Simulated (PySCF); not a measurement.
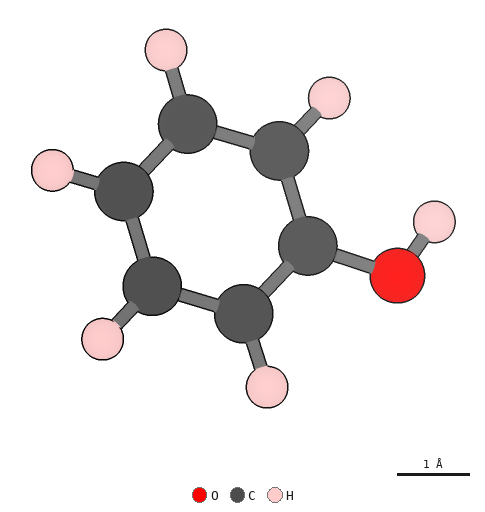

C6H6O, before the relaxation. The picture is a ball-and-stick view, seen at a tilt.

The start comes from GFN2-xTB.

All numbers below come from PBE0-D3(BJ)/def2-SVP geometry optimisation, gas phase in PySCF 2.14.0, density-fitted response routines.

```xyz
13

O     2.4825   -0.1777    0.0087
C     1.1236   -0.0944    0.0018
C     0.3922   -1.2778   -0.0313
C    -0.9879   -1.2322   -0.0379
C    -1.6514   -0.0161   -0.0110
C    -0.9241    1.1601    0.0221
C     0.4591    1.1258    0.0277
H     2.8640    0.7082    0.0332
H     0.9254   -2.2151   -0.0491
H    -1.5511   -2.1531   -0.0658
H    -2.7302    0.0137   -0.0139
H    -1.4340    2.1121    0.0438
H     1.0275    2.0470    0.0539
```

Question: What does the optimiser find from here?

Answer: The largest move after the best rigid fit is that of H11, 0.025 Å. Largest moves by element: H 0.025 Å, C 0.013 Å, O 0.007 Å. Some distances before and after: C3–H9 1.078 → 1.092 Å, O1–C2 1.361 → 1.350 Å, C3–C4 1.381 → 1.391 Å, C2–C3 1.392 → 1.399 Å. The energy falls by 3.18 kJ/mol in 4 geometry steps. Largest force component: 0.83 eV/Å at the start, 0.0087 eV/Å at the end.

Final geometry:

```xyz
13

O     2.4827   -0.1846    0.0085
C     1.1361   -0.0924    0.0029
C     0.4008   -1.2824   -0.0311
C    -0.9890   -1.2371   -0.0377
C    -1.6642   -0.0152   -0.0110
C    -0.9281    1.1671    0.0225
C     0.4653    1.1346    0.0294
H     2.8607    0.7007    0.0318
H     0.9416   -2.2304   -0.0516
H    -1.5538   -2.1723   -0.0640
H    -2.7555    0.0136   -0.0161
H    -1.4400    2.1323    0.0434
H     1.0389    2.0666    0.0552
```

Timing: the PBE0-D3(BJ)/def2-SVP geometry optimisation behind this (13 atoms in its input) needed 33 s of wall time on one thread (processor not recorded).
